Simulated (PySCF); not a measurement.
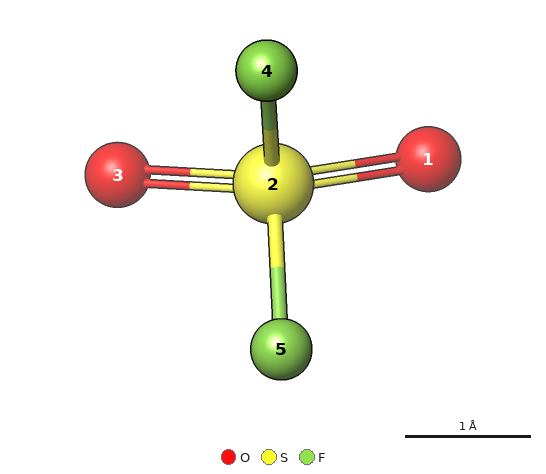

Orthographic view. Atoms fade into the background with distance from the viewer. The geometry was computed by an optimisation with PBE0-D3(BJ)/def2-TZVP. No frequency run is at hand to confirm it as a minimum.

Give the distance matrix in Å.

| atom | O1 | S2 | O3 | F4 | F5 |
| --- | --- | --- | --- | --- | --- |
| O1 | 0.00 |  |  |  |  |
| S2 | 1.40 | 0.00 |  |  |  |
| O3 | 2.49 | 1.40 | 0.00 |  |  |
| F4 | 2.38 | 1.54 | 2.38 | 0.00 |  |
| F5 | 2.38 | 1.54 | 2.39 | 2.28 | 0.00 |

Timing: the PBE0-D3(BJ)/def2-TZVP geometry optimisation behind this took 40 s of wall time on 2 threads of Intel Xeon Platinum 8259CL. Shared host.
